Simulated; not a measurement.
Input of the run:

```
crystal:
  lattice:
    - [2.3421326578, -5.6350845537, 0.0]
    - [2.3421326578, 5.6350845537, 0.0]
    - [0.0, 0.0, 3.9788777403]
  atoms:
    - { symbol: Eu, position: [0.8589604971, 0.1410395029, 0.25], spin: 7.63 }
    - { symbol: Eu, position: [0.1410395029, 0.8589604971, 0.75], spin: 7.63 }
    - { symbol: Si, position: [0.564288401, 0.435711599, 0.25] }
    - { symbol: Si, position: [0.435711599, 0.564288401, 0.75] }
basis:
  ecutwfc: 420
  ecutrho_ratio: 4
kpoints:
  mp_grid: { grid: [4, 4, 4] }
hamiltonian:
  xc: pbe
  hubbard: { sites: [{ species: Eu, l: f, u_eff: 6.0 }] }
scf:
  occupations: { method: gaussian, width: 0.05 }
output:
  forces: true
  stress: true
  eigenvalues: true
  populations: true
  hubbard: { sites: [{ species: Eu, l: f }] }
magnetization:
  spin_polarized: true
```

Command:
```bash
dft run input.yaml --threads 2 --pin off --max-ram 2662MiB --backend cpu --events-out ev --progress --plain --runs-dir out
```

How will the Eu f shell be filled?

Counting eigenvalues over 0.6 as filled, Eu has 7 filled f states (f⁷), 7 up and 0 down; the eigenvalues sum to 7.0.

The structure was built from a prototype or by substitution, so it need not be a known phase. The k mesh is coarse for this system. Spin-orbit coupling is left out, which matters for Eu. Open shells can settle in several states, and this one need not be the lowest.

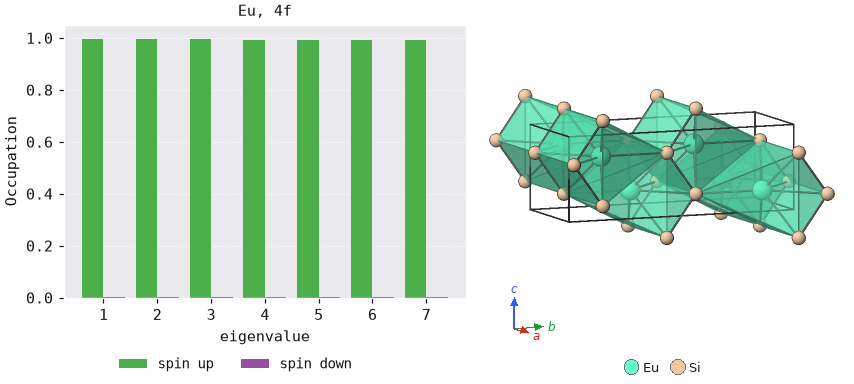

Eigenvalues of the local occupation matrix of the f shell (Löwdin-orthogonalised atomic projectors). The structure is drawn too.

The PBE+U single point behind this (4 atoms in its input) needed 1.7 min of wall time on 2 threads of Arm Neoverse V1, with a peak memory of 0.47 GiB. The host was shared, so the time is rough. The program was a development build.
